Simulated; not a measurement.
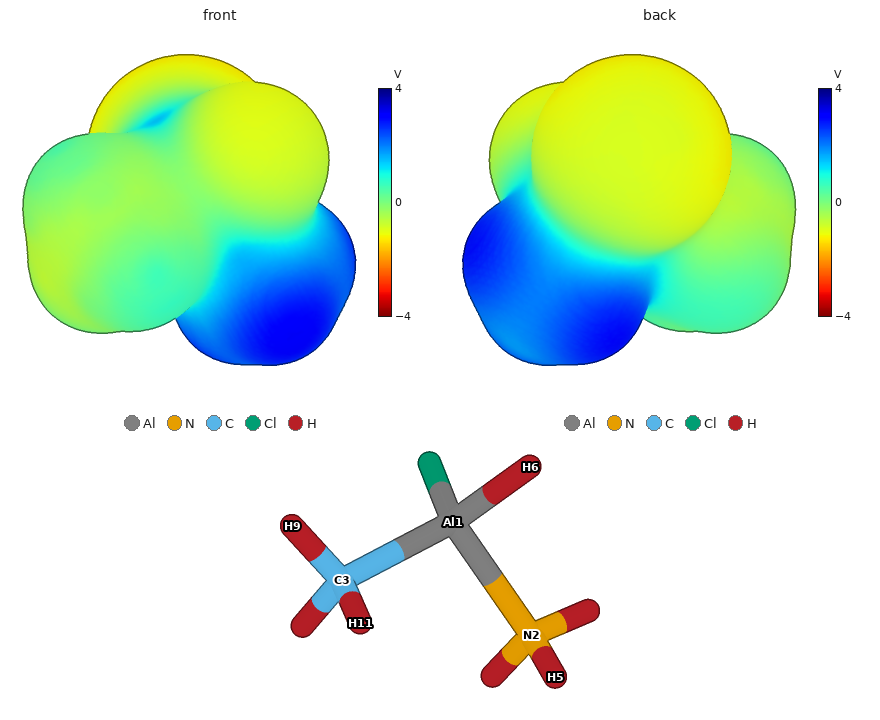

*CH₇AlClN. The molecular electrostatic potential painted on the density surface at 0.002 e/bohr³, seen from the front and from behind; the colour scale runs from red (negative) to blue (positive). The bare structure is drawn below in the same view.*

The product side of a reaction path; geometry: PBE0-D4/def2-TZVP.

The calculation used RKS PBE0-D4/def2-TZVPP.

| atom | x (Å) | y (Å) | z (Å) |
| --- | --- | --- | --- |
| Al | -0.6490 | 0.0547 | 0.5647 |
| N | 1.3880 | 0.0876 | 0.7423 |
| C | -0.9464 | -0.3366 | -1.3305 |
| Cl | -0.9486 | 2.1122 | 1.1414 |
| H | 1.8297 | -0.8056 | 0.5485 |
| H | -1.0230 | -1.0033 | 1.6975 |
| H | 1.7827 | 0.7824 | 0.1152 |
| H | 1.6304 | 0.3619 | 1.6897 |
| H | -2.0158 | -0.3329 | -1.5637 |
| H | -0.4805 | 0.4038 | -1.9890 |
| H | -0.5675 | -1.3243 | -1.6160 |

**Which sites attract a positive test charge, and which a negative one?**

A positive charge is drawn to the negative regions and a negative charge to the positive ones. The most negative region (about −1.3 V, or −30 kcal/mol for a unit charge) lies over Cl4, the most positive (about +3.1 V, or +71 kcal/mol for a unit charge) over H5.

A run of the PBE0-D4/def2-TZVPP calculation behind this (11 atoms in its input) took 3.4 s (wall time) on 4 threads of Arm Neoverse V1. Command: `dft run in.yaml --threads 4 --pin off --events-out ev --progress --plain --max-ram 9574MiB`. The host was shared, and the program was a development build.
